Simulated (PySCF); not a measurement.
**Atomic calculation, with input and output: Cd²⁺**

Cd²⁺, configuration 1s2 2s2 2p6 3s2 3p6 3d10 4s2 4p6 4d9 5p1, multiplicity 3. Computed at this level: unrestricted PBE0, aug-cc-pVTZ-PP with ECP28, scalar-relativistic core potential (PySCF).

**Results in brief**

| quantity | value |
| --- | --- |
| outcome | converged |
| total energy (valence electrons, under a core potential) | −166.168312 hartree |
| ⟨S²⟩ | 2.001 |
| ⟨L²⟩ | 8.01 |
| SCF iterations | 6 |
| hardware | 1 CPU thread, shared host |
| CPU time | 1.9 s (integrals apart) |

**Notes**

The driver held the occupations shell by shell, and empty s levels lie below the filled 5p. This is not the ground configuration of the species. ⟨L²⟩ departs from that of the intended term, so the determinant mixes terms.

**The input**
```python
from pyscf import gto, scf, dft, mp, cc
mol = gto.M(atom="Cd 0 0 0", charge=2, spin=2, symmetry="D2h",
            basis="aug-cc-pVTZ-PP",
            ecp="aug-cc-pVTZ-PP")
mf = dft.UKS(mol, xc="PBE0")
mf.irrep_nelec = {'Ag': (3, 2), 'B1g': (1, 1), 'B2g': (1, 1), 'B3g': (1, 1), 'B1u': (2, 1), 'B2u': (1, 1), 'B3u': (1, 1)}
mf.kernel()
```

The script is an equivalent of what the driver set up; the driver started from orbitals of its own, so the log can be shorter than this script's would be, and it computed the properties (radii, ⟨L²⟩, response) afterwards. It held the occupations shell by shell, which the script's counts by irreducible representation don't always enforce.

**Output (extracts)**
```
damping factor = 0
level_shift factor = 0
DIIS = <class 'pyscf.scf.diis.CDIIS'>
diis_start_cycle = 1
diis_space = 10
diis_damp = 0
SCF conv_tol = 1e-09
SCF conv_tol_grad = None
number electrons alpha = 10  beta = 8
XC functionals = PBE0
    C. Adamo and V. Barone.,  J. Chem. Phys. 110, 6158 (1999)
    M. Ernzerhof and G. E. Scuseria.,  J. Chem. Phys. 110, 5029 (1999)
cycle= 1 E= -166.168071493036  delta_E= -0.00624  |g|= 0.033  |ddm|= 0.285
cycle= 2 E= -166.16822925497  delta_E= -0.000158  |g|= 0.0206  |ddm|= 0.0817
cycle= 3 E= -166.168309802296  delta_E= -8.05e-05  |g|= 0.00318  |ddm|= 0.0109
cycle= 4 E= -166.168311960329  delta_E= -2.16e-06  |g|= 0.000265  |ddm|= 0.00655
cycle= 5 E= -166.16831199084  delta_E= -3.05e-08  |g|= 1.89e-05  |ddm|= 0.00144
cycle= 6 E= -166.168311991039  delta_E= -1.99e-10  |g|= 2.19e-06  |ddm|= 7.71e-05
converged SCF energy = -166.168311991039  <S^2> = 2.0006829  2S+1 = 3.0004552
```

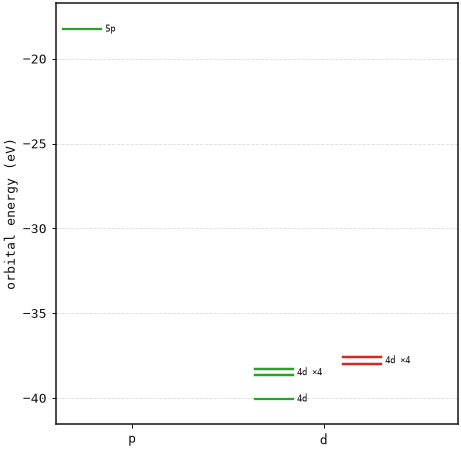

Fig. 1: Orbital energies of the mean field, from the top down to −40.0 eV, by angular momentum, α spin at the left of each column and β at the right; ×n counts the orbitals under one label. Empty levels that the record names by l alone aren't drawn. The highest filled orbital is 5p α at −18.3 eV, the lowest empty one d β at −32.4 eV.
